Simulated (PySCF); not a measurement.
Geometry relaxation of CH$_{3}$BClF (part 1 of 2)

The run: geometry relaxation of CH$_{3}$BClF. Method and program: RKS PBE0-D4/def2-TZVP, density fitting (PySCF 2.14.0).

The geometry is a transition state displaced along its imaginary mode. The reaction was set up to form Cl2–H4 and to break B1–Cl2 and C3–H4 (atoms counted from 1 in the order of the input); sticks are drawn by distance alone.

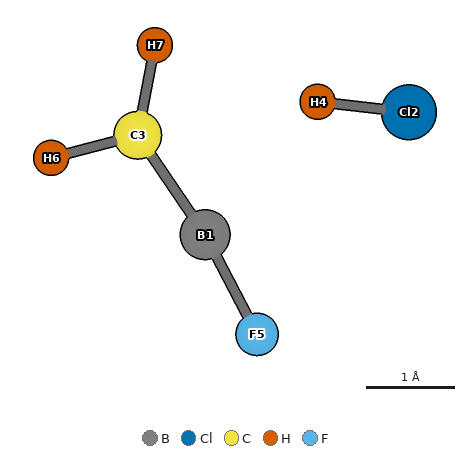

Figure 1. The input geometry (ball-and-stick view, seen on its broad side; atoms are numbered from 1 in the order of the input). Bond lengths as drawn: B–C 1.39 Å, B–F 1.29 Å, Cl–H 1.15 Å and C–H 1.07 to 1.08 Å.

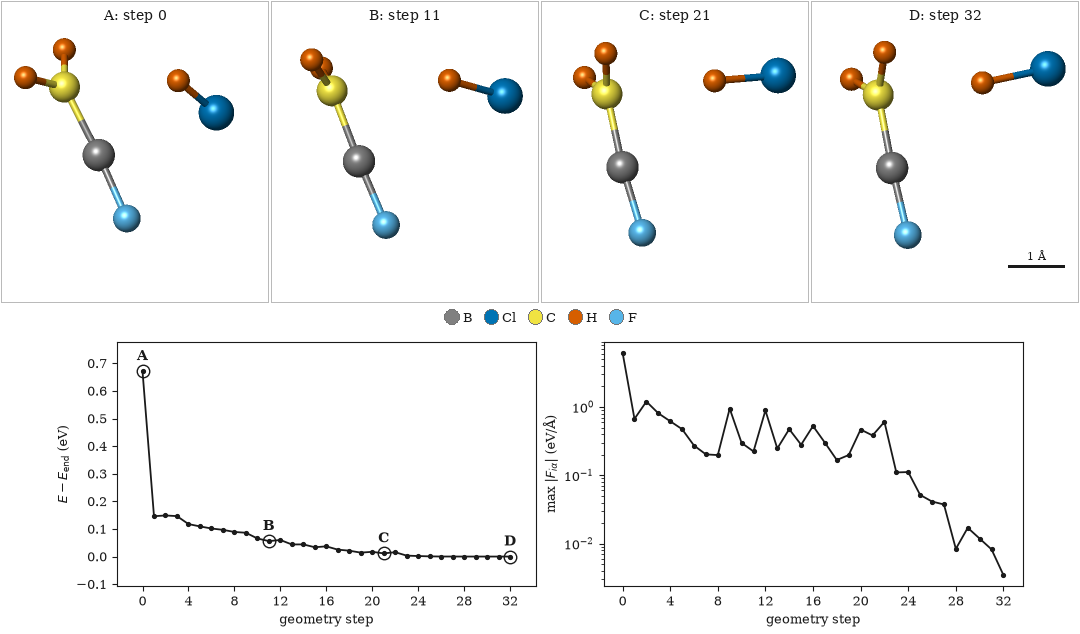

Figure 2. Frames of the relaxation (ball-and-stick view, seen at a tilt) above the curves, on which the letters mark them (the first geometry is step 0 here and step 1 in the log).

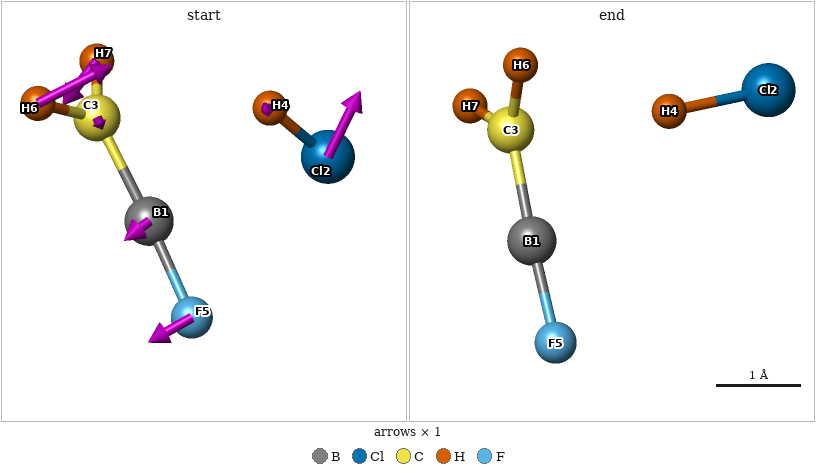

Figure 3. Before (left) and after (right) the relaxation, at one scale (ball-and-stick view, seen at a tilt). The pink arrows give the displacements, at true length. The atom that moves furthest after the best rigid fit is H6 (1.00 Å). By element the largest moves are H 1.00 Å, Cl 0.89 Å, F 0.61 Å, B 0.40 Å, C 0.16 Å. Among the contacts that change: Cl2–H4 1.148 → 1.316 Å, B1–F5 1.294 → 1.274 Å, C3–H6 1.067 → 1.084 Å, B1–C3 1.393 → 1.384 Å. Among the angles that change: B1–C3–H6 110.9° → 121.2°, B1–C3–H7 130.1° → 121.2°, C3–B1–F5 172.7° → 177.4°. After 32 geometry steps the energy has fallen by 0.671 eV. The largest force component goes from 6.2 to 0.0035 eV/Å. (Atoms are counted from 1 in the order of the input.)

The input and output of the run follow.

**Input**
```python
import json, numpy as np
from pyscf import gto, scf, dft, mp, cc
EV, BOHR = 27.211386245988, 0.529177210903
mol = gto.M(atom="""
B -0.692768 -0.478151 0.320044
Cl 0.809078 -0.733787 -1.967196
C -0.051642 0.708394 0.668474
H 1.041427 -0.286995 -0.935702
F -1.299849 -1.609981 0.158429
H -0.148114 0.900935 1.714021
H 0.341667 1.499686 0.041930
""", basis="def2-tzvp", charge=0, spin=0, max_memory=8670, verbose=0)
def mean_field(mol, dm=None):
    mf = dft.RKS(mol, xc="pbe0").density_fit()
    mf.conv_tol = 1e-9; mf.grids.level = 4
    mf.kernel(dm0=dm)
    if not mf.converged: mf = mf.newton().run(mf.mo_coeff, mf.mo_occ)
    assert mf.converged
    return mf
def d4(mol):
    from pyscf.dispersion.dftd4 import DFTD4Dispersion
    real = gto.M(atom=[(mol.atom_pure_symbol(i), mol.atom_coord(i)) for i in range(7)], unit='B', charge=mol.charge, spin=None, basis='def2-svp', verbose=0)
    r = DFTD4Dispersion(real, xc="pbe0", atm=True).get_dispersion(grad=True); return r["energy"], r["gradient"]
def energy_and_gradient(mol, dm=None):
    mf = mean_field(mol, dm); e, g = d4(mol)
    return mf, (mf.e_tot + e) * EV, (mf.nuc_grad_method().kernel()[:7] + g) * EV / BOHR
out = {}
# rational-function steps on a BFGS-updated Hessian; the first Hessian (eV/A^2) comes from GFN2-xTB
H = np.load("h0.npy"); x = mol.atom_coords(unit="A").ravel(); dm = old = None; trust = 0.2; steps = []
for it in range(90):
    mol.set_geom_(x.reshape(-1, 3), unit="A"); mf, e, g = energy_and_gradient(mol, dm); g = g.ravel(); dm = mf.make_rdm1()
    print(f"relax step {it + 1}: E = {e:.6f} eV, largest force component {abs(g).max():.4f} eV/A", flush=True); steps.append([e, x.reshape(-1, 3).tolist(), (-g).reshape(-1, 3).tolist()])
    if abs(g).max() < 0.008: out['converged'] = True; break
    if old is not None:
        s, z = x - old[0], g - old[1]
        if s @ z > 1e-8: H = H + np.outer(z, z) / (s @ z) - np.outer(H @ s, H @ s) / (s @ H @ s)
        trust = max(0.03, trust / 2) if e > old[2] + 1e-4 else min(0.35, trust * 1.3)
    w, V = np.linalg.eigh(H); w = np.maximum(abs(w), 0.08); f = V.T @ g; M = np.diag(np.append(w, 0.0)); M[-1, :-1] = M[:-1, -1] = f
    dx = V @ (-f / (w - np.linalg.eigvalsh(M)[0])); big = np.linalg.norm(dx.reshape(-1, 3), axis=1).max(); dx *= min(1, trust / big)
    old = (x, g, e); x = x + dx
out.update(energy=e, forces=steps[-1][2], positions=steps[-1][1], steps=steps)
out['s2'] = mf.spin_square()[0]; out['nelec'] = mol.nelec
print(f"Total energy {out['energy']:.6f} eV, <S^2> {out['s2']:.4f}")
json.dump(out, open("out.json", "w"), default=float)
```

Run as:
```bash
OMP_NUM_THREADS=4 python run.py
```

**Log**
```
relax step 1: E = -16994.228397 eV, largest force component 6.2409 eV/A
relax step 2: E = -16994.753781 eV, largest force component 0.6696 eV/A
relax step 3: E = -16994.751048 eV, largest force component 1.2009 eV/A
relax step 4: E = -16994.753371 eV, largest force component 0.8099 eV/A
relax step 5: E = -16994.782225 eV, largest force component 0.6190 eV/A
relax step 6: E = -16994.790688 eV, largest force component 0.4735 eV/A
relax step 7: E = -16994.798218 eV, largest force component 0.2729 eV/A
relax step 8: E = -16994.803091 eV, largest force component 0.2026 eV/A
relax step 9: E = -16994.810805 eV, largest force component 0.1978 eV/A
relax step 10: E = -16994.813639 eV, largest force component 0.9464 eV/A
relax step 11: E = -16994.834262 eV, largest force component 0.2981 eV/A
relax step 12: E = -16994.843932 eV, largest force component 0.2236 eV/A
relax step 13: E = -16994.839859 eV, largest force component 0.8895 eV/A
relax step 14: E = -16994.856051 eV, largest force component 0.2471 eV/A
relax step 15: E = -16994.855823 eV, largest force component 0.4737 eV/A
relax step 16: E = -16994.866180 eV, largest force component 0.2804 eV/A
relax step 17: E = -16994.862879 eV, largest force component 0.5264 eV/A
relax step 18: E = -16994.874783 eV, largest force component 0.3000 eV/A
relax step 19: E = -16994.878574 eV, largest force component 0.1675 eV/A
relax step 20: E = -16994.885637 eV, largest force component 0.1982 eV/A
relax step 21: E = -16994.882728 eV, largest force component 0.4678 eV/A
relax step 22: E = -16994.888430 eV, largest force component 0.3830 eV/A
relax step 23: E = -16994.884120 eV, largest force component 0.6057 eV/A
relax step 24: E = -16994.896489 eV, largest force component 0.1102 eV/A
relax step 25: E = -16994.897962 eV, largest force component 0.1116 eV/A
relax step 26: E = -16994.899187 eV, largest force component 0.0517 eV/A
relax step 27: E = -16994.899743 eV, largest force component 0.0413 eV/A
relax step 28: E = -16994.899754 eV, largest force component 0.0375 eV/A
relax step 29: E = -16994.899855 eV, largest force component 0.0084 eV/A
relax step 30: E = -16994.899860 eV, largest force component 0.0171 eV/A
relax step 31: E = -16994.899872 eV, largest force component 0.0119 eV/A
relax step 32: E = -16994.899879 eV, largest force component 0.0082 eV/A
relax step 33: E = -16994.899884 eV, largest force component 0.0035 eV/A
Total energy -16994.899884 eV, <S^2> 0.0000
```

**Trajectory as extended XYZ (Å, eV, eV/Å), 33 frames, from step=1 to step=33**
```
7
Properties=species:S:1:pos:R:3:forces:R:3 step=1 energy=-16994.22840
B    -0.6928   -0.4782    0.3200   -0.2882  -0.2298  -0.2780
Cl    0.8091   -0.7338   -1.9672   -1.2341  -2.6310  -6.2409
C    -0.0516    0.7084    0.6685   -0.4223  -0.5186  -0.4220
H     1.0414   -0.2870   -0.9357    1.5937   2.5432   5.8318
F    -1.2998   -1.6100    0.1584    0.3185   0.6426   0.2655
H    -0.1481    0.9009    1.7140    0.1128   0.3762   0.7769
H     0.3417    1.4997    0.0419   -0.0812  -0.1823   0.0676
7
Properties=species:S:1:pos:R:3:forces:R:3 step=2 energy=-16994.75378
B    -0.7670   -0.4631    0.3362    0.0523   0.0062   0.0705
Cl    0.8722   -0.7641   -2.0790   -0.0474  -0.2410  -0.6696
C    -0.1101    0.7021    0.6925    0.0536   0.1494   0.3418
H     1.1487   -0.2758   -0.9303    0.1337   0.1936   0.5625
F    -1.3444   -1.5911    0.1852   -0.1014  -0.0365  -0.0411
H    -0.0573    0.9161    1.7651    0.0219  -0.0126  -0.2779
H     0.2570    1.4763    0.0311   -0.1134  -0.0592   0.0139
7
Properties=species:S:1:pos:R:3:forces:R:3 step=3 energy=-16994.75105
B    -0.8626   -0.4526    0.3780    0.0618  -0.0879  -0.1560
Cl    1.0169   -0.7640   -2.0691    0.1132  -0.0904  -0.2859
C    -0.1605    0.6969    0.7053    0.3121   0.2801   1.0487
H     1.2779   -0.2888   -0.8990   -0.1029   0.0343   0.1633
F    -1.4546   -1.5564    0.1102    0.0315   0.2208   0.1295
H     0.0808    0.8824    1.7875   -0.2690  -0.1078  -1.2009
H     0.0954    1.4818   -0.0107   -0.1467  -0.2492   0.3003
7
Properties=species:S:1:pos:R:3:forces:R:3 step=4 energy=-16994.75337
B    -0.8397   -0.4659    0.4045   -0.6558  -0.5945  -0.6067
Cl    1.1270   -0.7894   -2.1220    0.2104   0.2991   0.7522
C    -0.1728    0.6954    0.7612   -0.0838  -0.1549  -0.2830
H     1.3257   -0.3260   -0.8970   -0.2299  -0.3045  -0.7397
F    -1.5055   -1.5177    0.0350    0.6608   0.8099   0.4732
H    -0.0308    0.9485    1.7962    0.1461   0.0859   0.2846
H     0.0860    1.4537    0.0244   -0.0470  -0.1413   0.1197
7
Properties=species:S:1:pos:R:3:forces:R:3 step=5 energy=-16994.78222
B    -0.8218   -0.4555    0.3834    0.1294   0.3268   0.1843
Cl    1.0864   -0.8334   -2.1110    0.1415   0.1979   0.4373
C    -0.1649    0.7157    0.7231   -0.0861  -0.0433  -0.6190
H     1.2841   -0.3279   -0.9149   -0.1630  -0.1959  -0.4141
F    -1.4191   -1.5564    0.1749   -0.1426  -0.3233  -0.1197
H    -0.0539    0.9771    1.7563    0.1340   0.1128   0.4356
H     0.0815    1.4785   -0.0095   -0.0137  -0.0762   0.0957
7
Properties=species:S:1:pos:R:3:forces:R:3 step=6 energy=-16994.79069
B    -0.8943   -0.4230    0.3514    0.1730   0.0368   0.0861
Cl    1.1426   -0.8389   -2.0491    0.0881  -0.0372  -0.1154
C    -0.1778    0.7097    0.7016   -0.0631  -0.1322   0.4735
H     1.3091   -0.3531   -0.8629   -0.1036   0.0121   0.0827
F    -1.4964   -1.5203    0.1044   -0.0799   0.0135  -0.0261
H    -0.0173    0.9498    1.7554   -0.0516  -0.1069  -0.2507
H     0.1226    1.4651    0.0006    0.0368   0.2131  -0.2510
7
Properties=species:S:1:pos:R:3:forces:R:3 step=7 energy=-16994.79822
B    -0.8633   -0.4484    0.3861   -0.0369  -0.0675  -0.0884
Cl    1.1963   -0.8765   -2.0413    0.1012   0.0377   0.0625
C    -0.2120    0.7313    0.6906    0.1339   0.2729   0.1429
H     1.3206   -0.3497   -0.8612   -0.1205  -0.0449  -0.0744
F    -1.4402   -1.5612    0.1438   -0.0062   0.0092   0.0339
H    -0.0397    0.9984    1.7349    0.0047  -0.0372  -0.2531
H     0.0245    1.4876   -0.0573   -0.0761  -0.1711   0.1761
7
Properties=species:S:1:pos:R:3:forces:R:3 step=8 energy=-16994.80309
B    -0.8774   -0.4390    0.3632   -0.0459  -0.0622   0.0026
Cl    1.2456   -0.8737   -2.0431    0.0968   0.0908   0.2026
C    -0.2172    0.7283    0.6987    0.0316   0.0278  -0.0182
H     1.3278   -0.3631   -0.8467   -0.1282  -0.0868  -0.1980
F    -1.4692   -1.5412    0.1083    0.0110   0.0199  -0.0050
H    -0.0412    0.9667    1.7419    0.0468   0.0221  -0.0320
H     0.0183    1.4928   -0.0325   -0.0121  -0.0122   0.0470
7
Properties=species:S:1:pos:R:3:forces:R:3 step=9 energy=-16994.81081
B    -0.8947   -0.4273    0.3511   -0.0270   0.0102   0.0825
Cl    1.2776   -0.8782   -2.0501    0.0771   0.0782   0.1978
C    -0.2027    0.7198    0.7036   -0.0579  -0.1484  -0.0554
H     1.2975   -0.3873   -0.8421   -0.1111  -0.0656  -0.1819
F    -1.5196   -1.5074    0.0789    0.0489   0.0569  -0.0136
H     0.0065    0.9384    1.7439    0.0477  -0.0006  -0.0037
H     0.0213    1.4921   -0.0188    0.0225   0.0693  -0.0270
7
Properties=species:S:1:pos:R:3:forces:R:3 step=10 energy=-16994.81364
B    -0.9466   -0.4061    0.3299    0.0174  -0.0230   0.0829
Cl    1.4295   -0.8635   -2.0630   -0.1520   0.3093   0.9464
C    -0.1723    0.6897    0.7050   -0.1128  -0.2953   0.1123
H     1.1668   -0.4232   -0.8219    0.0979  -0.2443  -0.8737
F    -1.6260   -1.4389   -0.0099    0.2131   0.3340   0.0984
H     0.1845    0.8204    1.7337   -0.1012  -0.0649  -0.4769
H    -0.0464    1.5183    0.0139    0.0381  -0.0166   0.1104
7
Properties=species:S:1:pos:R:3:forces:R:3 step=11 energy=-16994.83426
B    -0.8903   -0.4218    0.3685    0.0047   0.2131   0.0937
Cl    1.2599   -0.8617   -2.0862    0.0668  -0.0722  -0.1543
C    -0.1200    0.6882    0.6927   -0.1973  -0.2981   0.0156
H     1.0885   -0.4041   -0.8832   -0.0327   0.0942   0.1687
F    -1.5826   -1.4577    0.0932    0.0743   0.0358   0.0109
H     0.2027    0.8582    1.7141    0.0666  -0.0574  -0.0401
H     0.0324    1.4994   -0.0035    0.0171   0.0843  -0.0945
```

The PBE0-D4/def2-TZVP run behind this (7 atoms in its input) needed 3.8 min of wall time on 4 threads of Arm Neoverse V1. The host was shared with other jobs, which can slow a run.
